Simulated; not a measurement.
# armchair VS2 nanoribbon (N = 8, bare edges): bands by functional and under strain, part 2 of 4

Wanted: the relaxed geometry and the bands of the armchair VS2 nanoribbon (N = 8, bare edges).

DFT PBE, plane waves, PAW; relaxation of a wire's period (the session's first sound run).

So far: Starting point; The relaxed wire.

### 2. The relaxed wire (continued)

Step by step:

```csv
step,energy less that of the first step (eV),largest force component (eV/Å),pressure (GPa),volume (Å³)
1,0.0000,1.5125,-0.76,991.54
2,-0.6434,0.7943,-0.33,985.92
3,-0.8435,0.3883,0.11,991.65
4,-0.9221,0.2570,0.02,982.96
5,-0.9464,0.0760,0.03,983.97
6,-0.9506,0.0238,0.02,985.29
7,-0.9512,0.0323,0.01,985.82
8,-0.9514,0.0061,0.03,985.71
9*,-0.9510,0.0061,0.03,985.71
```

Relaxation steps marked * repeat the geometry before them on a plane-wave basis chosen anew for their cell, so energy and pressure can jump there.

The run keeps the 4 symmetry operations that it works with, so distortions that break them were not tested.

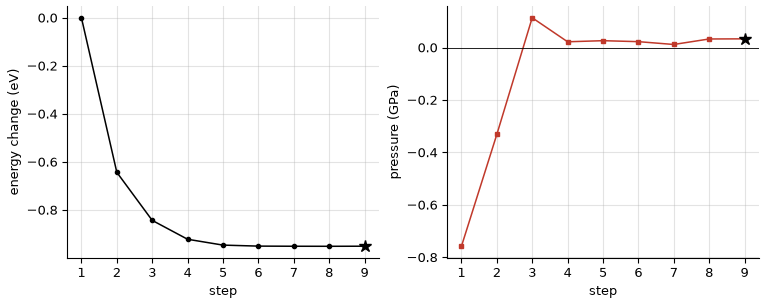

Energy and pressure along the relaxation. Stars mark steps on a basis chosen anew.

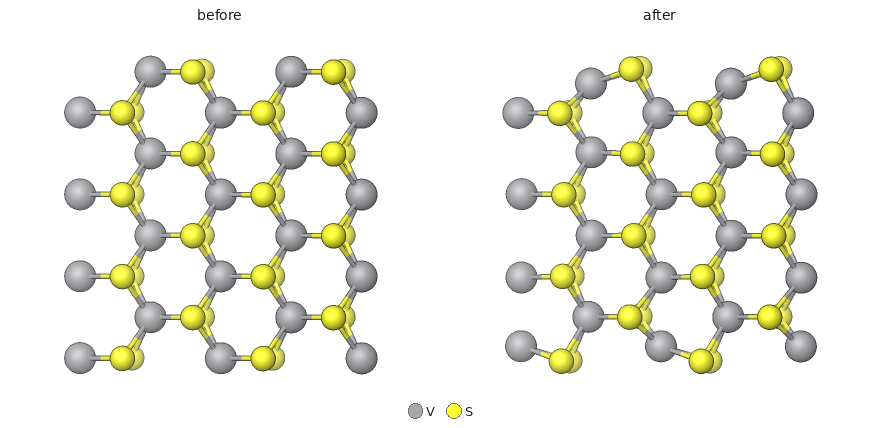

The structure before and after the relaxation, drawn at the same scale.

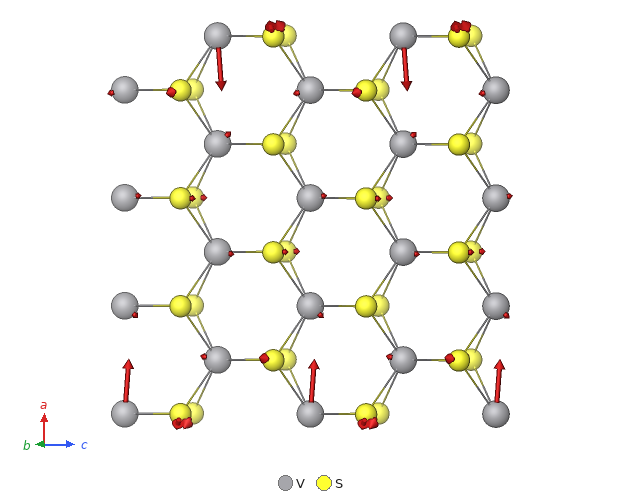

Displacements in the relaxation, exaggerated, measured against the changing cell; the longest in the cell stands for 0.46 Å. 1×1×2 cells are drawn. Some periodic images of atoms are drawn too.

```csv
cell as run,before,after,change
c (Å),5.491,5.458,-0.6 %
```

The atoms that moved most (Å, along periodic axes as changes of fractional coordinates times the final cell, across vacuum about the mean position):

```csv
atom,dx,dy,dz,length
V1,0.460,0.000,0.035,0.461
V16,-0.460,0.000,0.035,0.461
S5,-0.107,-0.137,-0.046,0.180
S23,0.107,-0.137,-0.046,0.180
S6,-0.107,0.137,-0.046,0.180
S24,0.107,0.137,-0.046,0.180
S11,-0.019,0.116,-0.077,0.140
S12,-0.019,-0.116,-0.077,0.140
```

This step gave:

| Property | Result |
| --- | --- |
| energy at zero smearing | -37748.2291 eV |
| total moment | -2.824 μB |
| absolute moment | 4.777 μB |
| cell length along the wire | 5.458 Å |

Site moment by atom:

```csv
atom,site moment (μB)
V1,0.215
V2,-0.283
V3,-0.313
V4,0.100
S5,-0.312
S6,-0.312
S7,-0.003
S8,-0.003
S9,0.011
S10,0.011
S11,-0.016
S12,-0.016
V13,0.100
V14,-0.313
V15,-0.283
V16,0.215
S17,-0.016
S18,-0.016
S19,0.011
S20,0.011
S21,-0.003
S22,-0.003
S23,-0.312
S24,-0.312
```

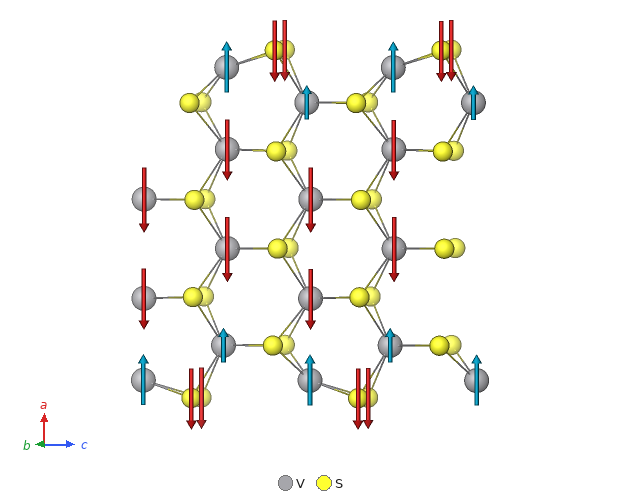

Site moment as arrows, the longest 0.313 μB. Up and down stand for the sign. Arrows give size and sign along the axis of quantisation, drawn up and down the page. Each arrow also spans its atom, so small moments look longer than they are. The two directions have two colours. 1×1×2 cells are drawn. Some periodic images of atoms are drawn too.

The cell's length comes to 5.458 Å with an absolute moment of 4.78 μB a cell.

### 3. Bands of the perfect wire

This step: DFT PBE, plane waves, PAW; bands of a perfect wire.

At the relaxed period the bands are computed along the axis; those that cross an energy going forward count the channels that a perfect wire would open there.

Input file input.yaml:

```yaml
crystal:
  lattice:
    - [18.095, 0.0, 0.0]
    - [0.0, 9.98, 0.0]
    - [0.0, 0.0, 5.4583111086]
  atoms:
    - { symbol: V, position: [0.21883114, 0.5, 0.006350273], spin: 0.21 }
    - { symbol: V, position: [0.365955664, 0.5, 0.009754275], spin: -0.28 }
    - { symbol: V, position: [0.544287201, 0.5, 0.010863928], spin: -0.31 }
    - { symbol: V, position: [0.718108733, 0.5, 0.987300424], spin: 0.1 }
    - { symbol: S, position: [0.187488073, 0.635596206, 0.324965571], spin: -0.31 }
    - { symbol: S, position: [0.187488073, 0.364403794, 0.324965571], spin: -0.31 }
    - { symbol: S, position: [0.368960279, 0.64971777, 0.336770506] }
    - { symbol: S, position: [0.368960279, 0.35028223, 0.336770506] }
    - { symbol: S, position: [0.543726633, 0.64770307, 0.345199815] }
    - { symbol: S, position: [0.543726633, 0.35229693, 0.345199815] }
    - { symbol: S, position: [0.717955221, 0.660904112, 0.31926299] }
    - { symbol: S, position: [0.717955221, 0.339095888, 0.31926299] }
    - { symbol: V, position: [0.281891267, 0.5, 0.487300424], spin: 0.1 }
    - { symbol: V, position: [0.455712799, 0.5, 0.510863928], spin: -0.31 }
    - { symbol: V, position: [0.634044336, 0.5, 0.509754275], spin: -0.28 }
    - { symbol: V, position: [0.78116886, 0.5, 0.506350273], spin: 0.21 }
    - { symbol: S, position: [0.282044779, 0.660904112, 0.81926299] }
    - { symbol: S, position: [0.282044779, 0.339095888, 0.81926299] }
    - { symbol: S, position: [0.456273367, 0.64770307, 0.845199815] }
    - { symbol: S, position: [0.456273367, 0.35229693, 0.845199815] }
    - { symbol: S, position: [0.631039721, 0.64971777, 0.836770506] }
    - { symbol: S, position: [0.631039721, 0.35028223, 0.836770506] }
    - { symbol: S, position: [0.812511927, 0.635596206, 0.824965571], spin: -0.31 }
    - { symbol: S, position: [0.812511927, 0.364403794, 0.824965571], spin: -0.31 }
magnetization:
  spin_polarized: true
kpoints:
  mp_grid: { grid: [1, 1, 15] }
  band_path: { path: ["Γ", Z], npoints: 50 }
scf:
  occupations: { method: fermi_dirac, width: 0.05 }
hamiltonian:
  xc: pbe
output:
  dos: { e_range: [-5, 4] }
  write_potential: true
  write_density: true
  volumetric_format: npy
  elf: true
```

On the command line:

```sh
$ dft run input.yaml --threads 4 --pin off --max-ram 16384MiB --backend cpu --events-out ev --progress --plain --runs-dir out
```

Numbers of over 12 decimals in the logs are rounded to 6 here.

What it wrote:

```text
[...]
Crystal: 24 atoms, lattice volume = 985.706 Å³
Basis set: ecut = 420 eV, 19227 PW (Γ)
Bands: 126, of which v1, the nominal top of the filled ones, is band 100 counted from 1 (99 counted from 0)
Symmetry: 4 space group operations
[...]
k-points: 8 of 15 (time reversal used)
[...]
Starting moments: Σ|m| = 3.04 μB on 12 of 24 sites
[...]
SCF iter   1: F=—  HF=-37756.167167 eV  |F-HF|=—  |Δ(HF+E_count)|=         —  Δρ=2.17e-2 (↑2.14e-2 ↓2.17e-2)  dr2=3.41e1  dr2_m=2.37e-1  M=-1.402 μB ∫|m|=1.879 μB  β_m=0.30  ethr=3.10e-3  ⟨swp⟩=7.4  Hψ=8436  notcnv=0
[...]
SCF iter  17: F=-37748.262715 eV  HF=-37748.262715 eV  |F-HF|=1.50e-8  |Δ(HF+E_count)|=   3.19e-9  Δρ=5.04e-7 (↑4.99e-7 ↓5.04e-7)  dr2=1.65e-8  dr2_m=8.64e-10  M=-2.824 μB ∫|m|=4.771 μB  ethr=4.30e-12  ⟨swp⟩=9.5  Hψ=8255  notcnv=0
SCF 1 converged in 17 iterations: F = -37748.262715 eV  dr2 = 1.65e-8
[...]
WARN: The output density's exchange-correlation potential varies sharply where the density is thin. Do not read a vacuum level from v_tot or v_xc, or from such a field of the output density. On a cell that repeats whose density bears no net charge and no dipole along the vacuum's axis use v_es (v_loc + v_h of the components); under efield.dipole_correction with no amplitude use v_es + v_field, which holds any externa [...]
NSCF: frozen V_eff on 51 k-points
SCF converged after 17 iterations
Magnetization: -2.8236 μB (98.5882 up, 101.4118 down)
Absolute magnetization: 4.7766 μB (∫|ρ↑−ρ↓|, with the PAW one-centre terms)
[...]
Per-site moments (μB) at R_I (Å): [(0.214661, 0.915887), (-0.282758, 0.960479), (-0.312774, 0.967688), (0.099471, 0.957668), (-0.312047, 0.938600), (-0.312047, 0.938600), (-0.0031876, 0.957668), (-0.0031876, 0.957668), (0.011196, 0.967688), (0.011196, 0.967688), (-0.015781, 0.915887), (-0.015781, 0.915887), (0.099471, 0.957668), (-0.312774, 0.967688), (-0.282758, 0.960479), (0.214661, 0.915887), (-0.015781, 0.915887), (-0.015781, 0.915887), (0.011196, 0.967688), (0.011196, 0.967688), (-0.0031876, 0.957668), (-0.0031876, 0.957668), (-0.312047, 0.938600), (-0.312047, 0.938600)]
Free energy (F): -37748.262715 eV
[...]
Internal energy: -37748.195240 eV  (E = F + TS)
E sigma→0 (E₀):  -37748.228978 eV
Entropy (-TS):   -0.067475 eV (-2.811 meV/atom)
Fermi energy:    0.617386 eV
[...]
--- Band table (eV; the first three rows and the last of 16) ---
  k-point 0 ↑: bands = [... 96 lower, 0.3556, 0.5267, 0.8108, 0.9835, 0.9875, 0.9978, 1.1430, 1.1863, ... 22 higher]
  k-point 1 ↑: bands = [... 96 lower, 0.3587, 0.5183, 0.7989, 0.9891, 0.9971, 0.9994, 1.1340, 1.1795, ... 22 higher]
  k-point 2 ↑: bands = [... 96 lower, 0.3677, 0.4954, 0.7632, 0.9605, 1.0327, 1.0349, 1.1025, 1.1579, ... 22 higher]
  k-point 7 ↓: bands = [... 96 lower, 0.1823, 0.2414, 0.3084, 0.3087, 0.3171, 0.3298, 0.8482, 0.8524, ... 22 higher]
```

The job ended after 3.4 min (4 threads of Intel Xeon Platinum 8559C (Emerald Rapids), shared host; peak memory 7.1 GiB).

The column dr2 measures how far the density is from self-consistency, as an energy; F and HF (Harris–Foulkes) agree once it is small.

This step gave:

- energy at zero smearing: -37748.2290 eV
- band gap: 0 eV

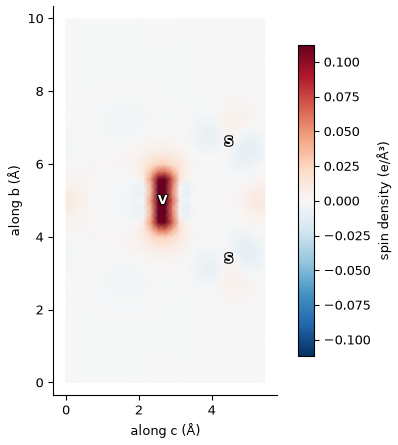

Spin density in the cb plane at fractional x = 0.282, with atoms of V and S within 0.2 Å of it.

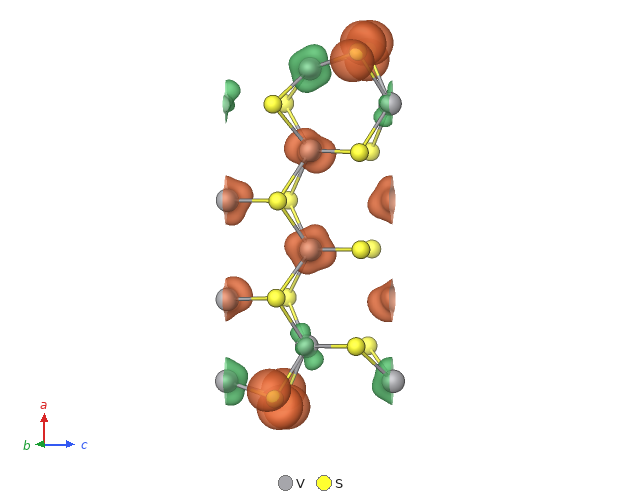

Surfaces of spin density = ±0.06 e/Å³, which hold about 50 % of the integral of its size. The two colours are the two signs.

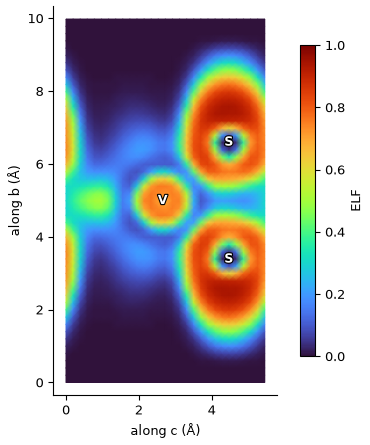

ELF in the cb plane at fractional x = 0.282, with atoms of V and S within 0.2 Å of it. It is the smooth field of the valence electrons, not physical close to the nuclei.

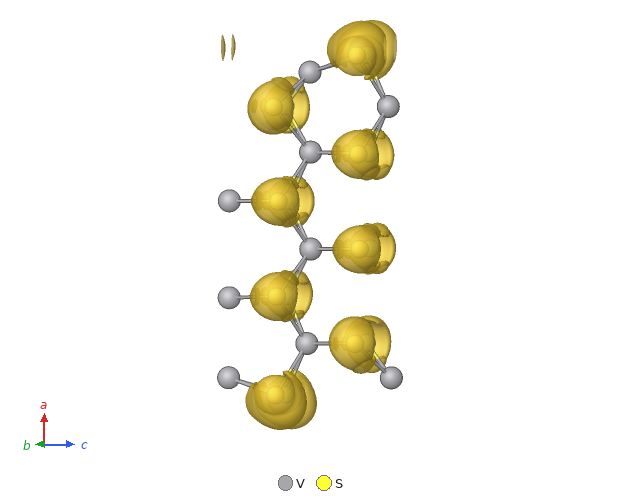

Surface of ELF = 0.85.

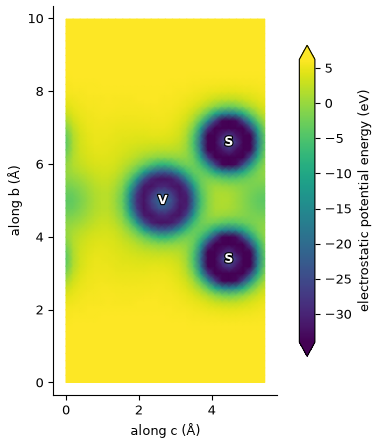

Electrostatic potential energy in the cb plane at fractional x = 0.282, with atoms of V and S within 0.2 Å of it. With pseudopotentials it is smooth inside the atoms' cores, unlike the true potential.

Between Γ and Z the bands cross the Fermi level 3 times, so a perfect wire would conduct at least 1.5 G₀, with an absolute moment of 4.78 μB a cell.

### 4. Levels at the same atoms, k-mesh 1×1×11

This step: DFT LDA, plane waves, PAW; bands of a perfect wire at the PBE geometry.

The atoms stay at the PBE geometry and the functional changes. At fixed atoms LDA and the gradient-corrected functionals usually give like bands; this run checks that. Against the first PBE run of this kind, the mesh along the wire has 11 points against 15.

input.yaml: that of step 3 with these lines changed.

```diff
@@ -33,3 +33,3 @@
 kpoints:
-  mp_grid: { grid: [1, 1, 15] }
+  mp_grid: { grid: [1, 1, 11] }
   band_path: { path: ["Γ", Z], npoints: 50 }
@@ -38,8 +38,2 @@
 hamiltonian:
-  xc: pbe
-output:
-  dos: { e_range: [-5, 4] }
-  write_potential: true
-  write_density: true
-  volumetric_format: npy
-  elf: true
+  xc: lda
```

What it wrote:

```text
[...]
Crystal: 24 atoms, lattice volume = 985.706 Å³
Basis set: ecut = 420 eV, 19227 PW (Γ)
Bands: 126, of which v1, the nominal top of the filled ones, is band 100 counted from 1 (99 counted from 0)
Symmetry: 4 space group operations
[...]
k-points: 6 of 11 (time reversal used)
[...]
Starting moments: Σ|m| = 3.04 μB on 12 of 24 sites
[...]
SCF iter   1: F=—  HF=-36819.874397 eV  |F-HF|=—  |Δ(HF+E_count)|=         —  Δρ=2.18e-2 (↑2.17e-2 ↓2.18e-2)  dr2=3.34e1  dr2_m=2.91e-1  M=-1.472 μB ∫|m|=1.774 μB  β_m=0.30  ethr=3.10e-3  ⟨swp⟩=7.4  Hψ=6382  notcnv=0
[...]
SCF iter  16: F=-36811.302480 eV  HF=-36811.302480 eV  |F-HF|=7.28e-12  |Δ(HF+E_count)|=  8.00e-11  Δρ=3.99e-8 (↑3.99e-8 ↓3.02e-8)  dr2=4.96e-11  dr2_m=2.36e-12  M=-2.123 μB ∫|m|=2.433 μB  ethr=1.00e-12  ⟨swp⟩=1.0  Hψ=3074  notcnv=0
SCF 1 converged in 16 iterations: F = -36811.302480 eV  dr2 = 4.96e-11
[...]
SCF converged after 16 iterations
an eigenvalue changed by more than its tolerance at an iteration that met the thresholds in force, so the SCF went on 1 time: the last check found none over its tolerance
Magnetization: -2.1228 μB (98.9386 up, 101.0614 down)
Absolute magnetization: 2.4406 μB (∫|ρ↑−ρ↓|, with the PAW one-centre terms)
[...]
Per-site moments (μB) at R_I (Å): [(0.045580, 0.915887), (-0.044204, 0.960479), (-0.040224, 0.967688), (-0.00269735, 0.957668), (-0.284215, 0.938600), (-0.284215, 0.938600), (-0.00866344, 0.957668), (-0.00866344, 0.957668), (-0.00236247, 0.967688), (-0.00236247, 0.967688), (-0.011584, 0.915887), (-0.011584, 0.915887), (-0.00269735, 0.957668), (-0.040224, 0.967688), (-0.044204, 0.960479), (0.045580, 0.915887), (-0.011584, 0.915887), (-0.011584, 0.915887), (-0.00236247, 0.967688), (-0.00236247, 0.967688), (-0.00866344, 0.957668), (-0.00866344, 0.957668), (-0.284215, 0.938600), (-0.284215, 0.938600)]
Free energy (F): -36811.302480 eV
[...]
Internal energy: -36811.205476 eV  (E = F + TS)
E sigma→0 (E₀):  -36811.253978 eV
Entropy (-TS):   -0.097004 eV (-4.042 meV/atom)
Fermi energy:    0.380546 eV
[...]
--- Band table (eV; the first three rows and the last of 12) ---
  k-point 0 ↑: bands = [... 96 lower, 0.1391, 0.2956, 0.4482, 0.6583, 0.6583, 0.6995, 0.8665, 0.8841, ... 22 higher]
  k-point 1 ↑: bands = [... 96 lower, 0.1394, 0.2759, 0.4277, 0.6761, 0.6796, 0.6818, 0.8577, 0.8638, ... 22 higher]
  k-point 2 ↑: bands = [... 96 lower, 0.1394, 0.2268, 0.3671, 0.6178, 0.7215, 0.7407, 0.8002, 0.8257, ... 22 higher]
  k-point 5 ↓: bands = [... 96 lower, 0.0307, 0.0881, 0.1659, 0.1978, 0.2082, 0.2194, 0.5232, 0.5412, ... 22 higher]
```

The job ended after 2.9 min (4 threads; peak memory 7 GiB; 11 min of CPU time).

This step gave:

| Property | Result |
| --- | --- |
| energy at zero smearing | -36811.2540 eV |
| total moment | -2.123 μB |
| absolute moment | 2.441 μB |

Site moment by atom:

```csv
atom,site moment (μB)
V1,0.046
V2,-0.044
V3,-0.040
V4,-0.003
S5,-0.284
S6,-0.284
S7,-0.009
S8,-0.009
S9,-0.002
S10,-0.002
S11,-0.012
S12,-0.012
V13,-0.003
V14,-0.040
V15,-0.044
V16,0.046
S17,-0.012
S18,-0.012
S19,-0.002
S20,-0.002
S21,-0.009
S22,-0.009
S23,-0.284
S24,-0.284
```

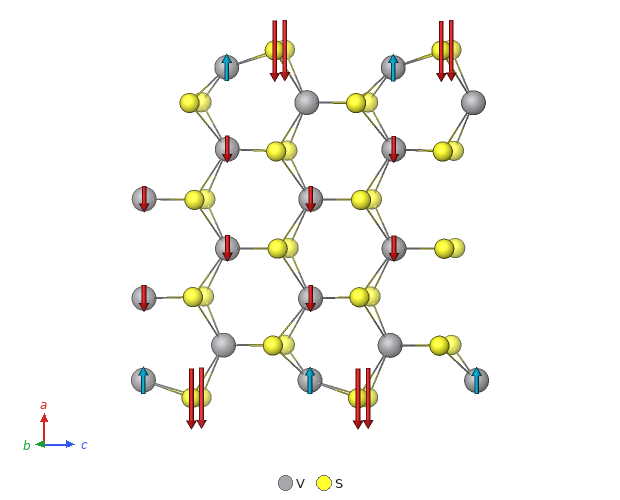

Site moment as arrows, the longest 0.284 μB. Up and down stand for the sign. Arrows give size and sign along the axis of quantisation, drawn up and down the page. Each arrow also spans its atom, so small moments look longer than they are. The two directions have two colours. 1×1×2 cells are drawn. Some periodic images of atoms are drawn too.

Bands cross the Fermi level, as under PBE at the relaxed period, with an absolute moment of 2.44 μB a cell.

Between step 3 and this run (LDA PBE and k-mesh 1×1×11) the value for the absolute moment moves from 4.78 μB to 2.44 μB (-49 %).

### 5. Levels at the same atoms, k-mesh 1×1×11 (run 2)

This step: DFT PBEsol, plane waves, PAW; bands of a perfect wire at the PBE geometry.

The atoms stay at the PBE geometry and the functional changes. At fixed atoms LDA and the gradient-corrected functionals usually give like bands; this run checks that. Against the first PBE run of this kind, the mesh along the wire has 11 points against 15.

input.yaml: that of step 4 with these lines changed.

```diff
@@ -38,2 +38,2 @@
 hamiltonian:
-  xc: lda
+  xc: pbesol
```

What it wrote:

```text
[...]
Crystal: 24 atoms, lattice volume = 985.706 Å³
Basis set: ecut = 420 eV, 19227 PW (Γ)
Bands: 126, of which v1, the nominal top of the filled ones, is band 100 counted from 1 (99 counted from 0)
Symmetry: 4 space group operations
[...]
k-points: 6 of 11 (time reversal used)
[...]
Starting moments: Σ|m| = 3.04 μB on 12 of 24 sites
[...]
k-point 0 ↑: bands = [... 96 lower, 0.3138, 0.4849, 0.7021, 0.9106, 0.9139, 0.9292, 1.0880, 1.0895, ... 22 higher]
  k-point 1 ↑: bands = [... 96 lower, 0.3168, 0.4670, 0.6797, 0.9095, 0.9352, 0.9356, 1.0674, 1.0787, ... 22 higher]
  k-point 2 ↑: bands = [... 96 lower, 0.3251, 0.4220, 0.6135, 0.8464, 0.9906, 1.0003, 1.0011, 1.0413, ... 22 higher]
  k-point 5 ↓: bands = [... 96 lower, 0.1632, 0.2312, 0.3074, 0.3082, 0.3190, 0.3408, 0.7429, 0.7545, ... 22 higher]
[key lines of the parts left out:]
SCF converged after 15 iterations
Magnetization: -2.5173 μB (98.7414 up, 101.2586 down)
Free energy (F): -37257.080293 eV
Fermi energy:    0.564798 eV
```

Wall time 2.9 min (4 threads); peak memory 7.1 GiB.

Bands cross the Fermi level, as under PBE at the relaxed period, with an absolute moment of 3.60 μB a cell.

For the absolute moment, step 4 gave 2.44 μB; this run, with PBEsol PBE, gives 3.60 μB (+48 %).

(Part 2 of 4 ends here.)

[Logs are printed without paths, hosts, clocks, repeated set-up lines and the standing remarks that a program may print on its own settings, such as how far it seeks lower states.]

[Hosts, paths, dates, database ids (printed as entryN), source tags and the programs' standing remarks are cut or masked in the printed files.]
